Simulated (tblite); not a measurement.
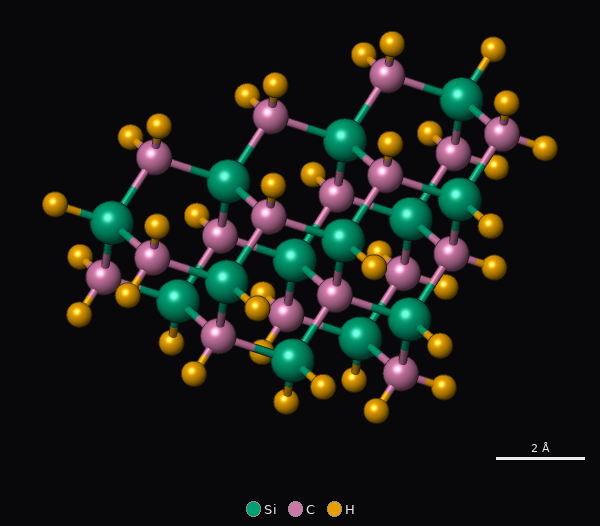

Figure 1. The starting structure (ball-and-stick view, seen at a tilt).

## Geometry relaxation, with input and output: C17H36Si13 (part 1 of 5)

C17H36Si13, computed with GFN2-xTB geometry optimisation, gas phase (tblite 0.8.0).

## Input
```
{"job": {"kind": "relax", "xc": "GFN2-xTB", "basis": "xTB"}, "charge": 0, "multiplicity": 1}
Si    -2.858300     1.230700    -0.396100
Si    -0.686400    -0.944900    -0.401400
Si    -2.858000    -0.949800    -2.573500
Si    -0.683900     1.236900    -2.580700
C     -1.774200     0.141300    -3.661100
C     -1.776500    -2.038000    -1.487100
C     -3.953100     0.144200    -1.487800
Si    -0.679800     1.235200     1.787000
C     -1.770500     0.140400     0.695100
Si    -0.686000     3.411700    -0.392900
C     -1.775300     2.321300    -1.486600
Si    -2.865700     3.410500     1.785500
C     -1.776600     4.503200     0.700500
C     -1.771000     2.321900     2.872800
C     -3.955400     2.327600     0.695700
Si     1.494900     1.233100    -0.388200
Si     3.677200    -0.945600    -0.393600
Si     1.495700    -0.950900    -2.575500
C      2.586200    -2.035700    -1.482000
C      0.409600     0.143400    -1.481800
Si     1.494500    -3.123700    -0.393000
C      4.765900    -2.036000     0.695300
Si     1.500200    -0.942900     1.792100
C      2.582600     0.138200     0.694000
C      2.587300    -2.034900     2.876400
C      0.400700    -2.038400     0.698000
C      0.407500     0.144800     2.874800
Si     3.676200    -3.126900     1.786700
C      2.587400    -4.217100     0.693500
C      0.407900     2.322900     0.698900
H     -3.691000    -1.778300    -3.407000
H      0.146200     2.065200    -3.405700
H     -2.403600     0.771900    -4.295700
H     -1.141800    -0.488100    -4.290100
H     -2.401400    -2.665000    -0.858500
H     -1.143400    -2.664600    -2.116700
H     -4.583400    -0.486700    -0.859300
H     -4.581700     0.774300    -2.116400
H     -2.401500    -0.490700     1.324700
H      0.143300     4.247300    -1.224700
H     -2.402700     2.949500    -2.110000
H     -3.688700     4.238300     2.620600
H     -2.397700     5.132800     0.062600
H     -1.141300     5.131300     1.323000
H     -2.406300     1.694900     3.507200
H     -1.145800     2.953400     3.501400
H     -4.580200     1.693300     1.324200
H     -4.582900     2.954400     0.068500
H      2.329700     2.064300    -1.225700
H      4.510000    -0.115400    -1.223900
H      2.327200    -0.123400    -3.402800
H      0.672000    -1.777600    -3.406200
H      3.215700    -2.667200    -2.113700
H      0.662000    -3.960500    -1.228900
H      5.396800    -2.667700     0.067700
H      5.395600    -1.405200     1.325400
H      3.222700     0.766100     1.322900
H      3.218800    -1.400600     3.504100
H      1.957500    -2.667500     3.508800
H     -0.223500    -2.664800     1.323800
H     -0.226400    -0.485900     3.506300
H      1.040000     0.771500     3.502900
H      4.509800    -3.958200     2.617700
H      3.215900    -4.843300     0.067300
H      1.963100    -4.843500     1.326800
H      1.031200     2.953600     1.326100
```

The first line tells a small driver script what to run in tblite; the rest is the geometry in Å.

Machine: 4 CPU threads, shared host.

Run as:
```bash
OMP_NUM_THREADS=4 python <driver script> task.json out
```

## Log
```
step      E/eV     max force
  0   -2099.85248    1.042
  1   -2099.99091    0.599
  2   -2100.09776    0.449
  3   -2100.16608    0.548
  4   -2100.23009    0.450
  5   -2100.26587    0.314
  6   -2100.28720    0.229
  7   -2100.29800    0.164
  8   -2100.30564    0.149
  9   -2100.31184    0.135
 10   -2100.31719    0.127
 11   -2100.32335    0.132
 12   -2100.33011    0.160
 13   -2100.33573    0.117
 14   -2100.33928    0.089
 15   -2100.34159    0.073
 16   -2100.34353    0.077
 17   -2100.34497    0.057
 18   -2100.34582    0.038
 19   -2100.34643    0.041
 20   -2100.34713    0.046
 21   -2100.34787    0.041
 22   -2100.34843    0.033
 23   -2100.34879    0.027
 24   -2100.34910    0.040
 25   -2100.34951    0.045
 26   -2100.34998    0.035
 27   -2100.35039    0.033
 28   -2100.35070    0.026
 29   -2100.35093    0.026
 30   -2100.35114    0.024
 31   -2100.35131    0.022
 32   -2100.35146    0.016
```

The GFN2-xTB geometry optimisation behind this (66 atoms in its input) took 8.1 s of wall time on 4 threads of Intel Xeon 6975P-C, with a peak memory of 0.14 GiB. The machine was shared with other jobs, which can slow a run.
